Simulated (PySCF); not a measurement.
**Run report: GeH$_{3}$Br, frequency calculation**

System: GeH$_{3}$Br.
Method: RKS PBE0-D4/def2-TZVP, density fitting (PySCF 2.14.0).

The geometry comes from this level: PBE0-D4/def2-TZVP.

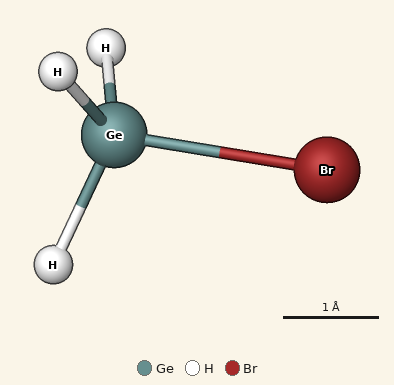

Fig. 1: The structure (ball-and-stick view, seen at a tilt). Sticks mark near contacts. Bond lengths as drawn: Br–Ge 2.31 Å and Ge–H 1.53 Å.

### The input
```python
import json, numpy as np
from pyscf import gto, scf, dft, mp, cc
EV, BOHR = 27.211386245988, 0.529177210903
mol = gto.M(atom="""
Ge -0.253283 0.380473 -1.214752
H -0.023135 -1.121665 -1.405801
H -1.481900 0.658134 -0.343361
H -0.334435 1.114914 -2.556407
Br 1.583359 1.214671 -0.090917
""", basis="def2-tzvp", charge=0, spin=0, max_memory=8670, verbose=0)
def mean_field(mol, dm=None):
    mf = dft.RKS(mol, xc="pbe0").density_fit()
    mf.conv_tol = 1e-9; mf.grids.level = 4
    mf.kernel(dm0=dm)
    if not mf.converged: mf = mf.newton().run(mf.mo_coeff, mf.mo_occ)
    assert mf.converged
    return mf
def d4(mol):
    from pyscf.dispersion.dftd4 import DFTD4Dispersion
    real = gto.M(atom=[(mol.atom_pure_symbol(i), mol.atom_coord(i)) for i in range(5)], unit='B', charge=mol.charge, spin=None, basis='def2-svp', verbose=0)
    r = DFTD4Dispersion(real, xc="pbe0", atm=True).get_dispersion(grad=True); return r["energy"], r["gradient"]
def energy_and_gradient(mol, dm=None):
    mf = mean_field(mol, dm); e, g = d4(mol)
    return mf, (mf.e_tot + e) * EV, (mf.nuc_grad_method().kernel()[:5] + g) * EV / BOHR
out = {}
from pyscf.hessian import thermo
mf = mean_field(mol); n = mol.natm; h = mf.Hessian().kernel(); x0 = mol.atom_coords()
for i in range(n):
    for a in range(3):
        g = []
        for s in (1, -1):
            x = x0.copy(); x[i, a] += s * 0.005; g.append(d4(mol.set_geom_(x, unit='B', inplace=False))[1])
        h[i, :, a, :] += (g[0] - g[1]) / 0.01
for i in range(n): h[i, i] -= h[i].sum(0)  # translational sum rule: the analytic Hessian lacks the grid's response
w = thermo.harmonic_analysis(mol, h, imaginary_freq=False)['freq_wavenumber']; r = w[w > 0] * 1.239842e-4; T = [298.15, 498.15, 698.15, 898.15]
print("Vibrations: " + " ".join(f"{a:.2f}" for a in w) + f" cm⁻¹, zero-point energy {r.sum() / 2:.6f} eV")
A = [r.sum() / 2 + 8.617333e-5 * t * np.log(1 - np.exp(-r / 8.617333e-5 / t)).sum() for t in T]
out.update(energy=(mf.e_tot + d4(mol)[0]) * EV, converged=True, hessian=(h.transpose(0, 2, 1, 3).reshape(3 * n, -1) * EV / BOHR**2).round(5).tolist(), temperatures=T, free_energy=A)
out['s2'] = mf.spin_square()[0]; out['nelec'] = mol.nelec
print(f"Total energy {out['energy']:.6f} eV, <S^2> {out['s2']:.4f}")
json.dump(out, open("out.json", "w"), default=float)
```

Run as:
```bash
OMP_NUM_THREADS=4 python run.py
```

### Output
```
Vibrations: 309.04 572.01 572.03 832.85 870.01 870.13 2175.13 2187.69 2187.84 cm⁻¹, zero-point energy 0.655673 eV
Total energy -126599.147152 eV, <S^2> 0.0000
```

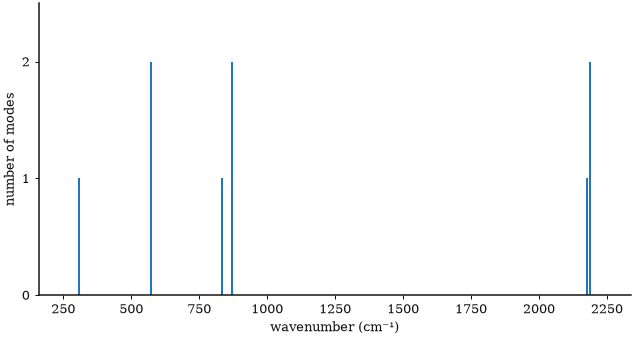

Fig. 2: Harmonic vibrational wavenumbers from the force constants; neighbouring modes closer than 9 cm⁻¹ are counted in one stick. 9 modes from 309 to 2188 cm⁻¹, none imaginary.

### Summary

```csv
quantity,value
outcome,converged
total energy,−126599.1472 eV
hardware,"4 threads of Intel Xeon, 31 GiB of memory available, shared host"
wall time,30 s (CPU time 93 s)
peak memory,1.6 GiB
```
